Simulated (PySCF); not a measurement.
**CH3Cl5Si2: NMR shielding calculation**

The run: NMR shielding calculation of CH3Cl5Si2, SMILES C[Si](Cl)(Cl)[Si](Cl)(Cl)Cl. Method and program: GIAO WP04/pcSseg-1 NMR shielding, non-relativistic, IEF-PCM chloroform (PySCF 2.14.0).

The geometry comes from this level: PBE0-D3(BJ)/def2-SVP. Figures and captions count atoms from 1; the log counts them from 0 in places.

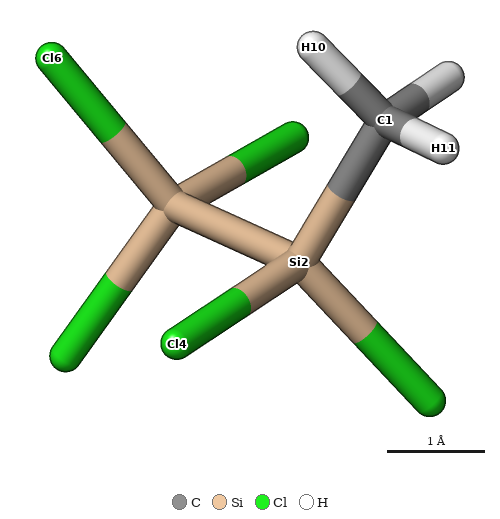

*The structure (stick view, seen at a tilt; atoms are numbered from 1 in the order of the input).*

Bond lengths as drawn: Cl–Si 2.05 to 2.06 Å, C–H 1.10 Å, C–Si 1.85 Å and Si–Si 2.32 Å.

Key numbers

- outcome: converged
- total energy: −2948.373558 hartree
- HOMO: −9.75 eV
- LUMO: −2.89 eV
- dipole moment: 2.83 D
- isotropic shielding, C: 165.8 ppm
- isotropic shielding, Si: 301.3 to 307.4 ppm
- isotropic shielding, Cl: 794.0 to 869.2 ppm
- isotropic shielding, H: 30.3 to 30.6 ppm
- hardware: 1 CPU thread, shared host
- wall time: 44 s
- peak memory: 1.2 GiB

The input
```
{"job": {"xc": "WP04", "basis": "pcSseg-1", "solvent": "chloroform", "kind": "nmr", "pop": true}, "charge": 0, "multiplicity": 1}
C     -1.727353     0.352529     0.144333
Si    -0.268395    -0.791940     0.107749
Cl    -0.095165    -1.823619     1.886326
Cl    -0.439824    -2.143862    -1.443289
Si     1.718190     0.370486    -0.215088
Cl     1.509761     1.505744    -1.920357
Cl     2.026454     1.626798     1.385641
Cl     3.342150    -0.860428    -0.421618
H     -1.612731     1.075112     0.966608
H     -1.786908     0.902923    -0.806953
H     -2.660753    -0.211072     0.290682
```

The first line tells a small driver script what to run in PySCF; the rest is the geometry in Å.

Run as:
```bash
OMP_NUM_THREADS=1 python <driver script> task.json out
```

What the program printed
```
coarse grid: 14320 points
cycle   1  E = -2948.1323449656  dE =  7.874e-01  |g| = 9.696e-01  |ddm| = 3.365e+00
cycle   2  E = -2947.9180791970  dE =  2.143e-01  |g| = 1.307e+00  |ddm| = 2.364e+00
cycle   3  E = -2948.3318626506  dE = -4.138e-01  |g| = 1.770e-01  |ddm| = 1.579e+00
cycle   4  E = -2948.3400235480  dE = -8.161e-03  |g| = 3.751e-02  |ddm| = 2.448e-01
cycle   5  E = -2948.3403538758  dE = -3.303e-04  |g| = 1.673e-02  |ddm| = 4.980e-02
cycle   6  E = -2948.3404208974  dE = -6.702e-05  |g| = 2.522e-03  |ddm| = 1.600e-02
cycle   7  E = -2948.3404222987  dE = -1.401e-06  |g| = 5.174e-04  |ddm| = 2.647e-03
final grid: 109912 points
cycle   8  E = -2948.3735497521  dE = -2.847e-05  |g| = 5.782e-03  |ddm| = 1.952e-02
cycle   9  E = -2948.3735424981  dE =  7.254e-06  |g| = 7.571e-03  |ddm| = 1.239e-02
cycle  10  E = -2948.3735575402  dE = -1.504e-05  |g| = 6.553e-04  |ddm| = 7.689e-03
cycle  11  E = -2948.3735576097  dE = -6.953e-08  |g| = 2.206e-04  |ddm| = 8.173e-04
cycle  12  E = -2948.3735576230  dE = -1.327e-08  |g| = 4.463e-05  |ddm| = 2.856e-04
cycle  13  E = -2948.3735576234  dE = -4.202e-10  |g| = 1.123e-05  |ddm| = 5.106e-05
```

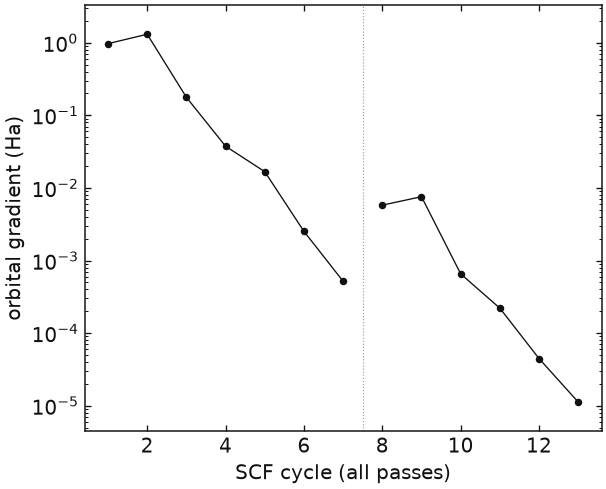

*Convergence of the self-consistent field: orbital gradient against the SCF cycle. The dotted line marks the change from a coarse to the final integration grid.*

The first 7 cycles use a coarse grid, the final grid takes over at cycle 8, and the field converges after 13 cycles in all.

```
converged SCF energy = -2948.3735576234

GIAO shielding tensors (ppm)
atom      isotropic    diamagn.    paramagn.     s11        s22        s33       span
  0 C      165.764     256.369     -90.605    155.398    163.364    178.530     23.132
  1 Si     301.309     880.168    -578.859    261.193    298.541    344.195     83.002
  2 Cl     869.160    1152.532    -283.372    737.792    870.079    999.607    261.815
  3 Cl     868.739    1152.558    -283.819    737.538    868.505   1000.172    262.634
  4 Si     307.371     877.666    -570.295    295.536    306.540    320.038     24.503
  5 Cl     794.038    1152.311    -358.273    651.272    759.017    971.824    320.552
  6 Cl     794.654    1152.115    -357.461    651.744    759.707    972.512    320.768
  7 Cl     804.069    1150.641    -346.572    664.242    766.671    981.293    317.052
  8 H       30.585      30.996      -0.412     26.444     29.070     36.240      9.796
  9 H       30.542      31.035      -0.493     26.263     29.253     36.109      9.846
 10 H       30.300      28.130       2.170     26.170     27.818     36.911     10.741
```

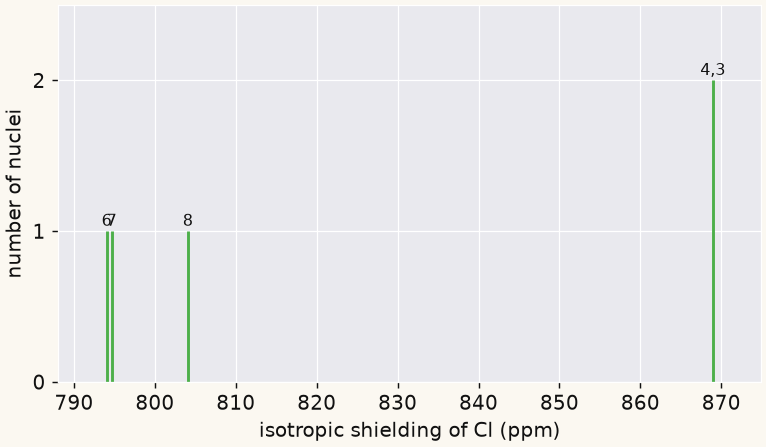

*Isotropic shieldings of the chlorine nuclei in this fixed geometry, labelled by atom number; shielding grows to the right, so chemical shift grows to the left.*

The least shielded is Cl6 (794.0 ppm), the most shielded Cl3 (869.2 ppm).

Hardware: one thread of Arm Neoverse V1. The machine was shared with other jobs.
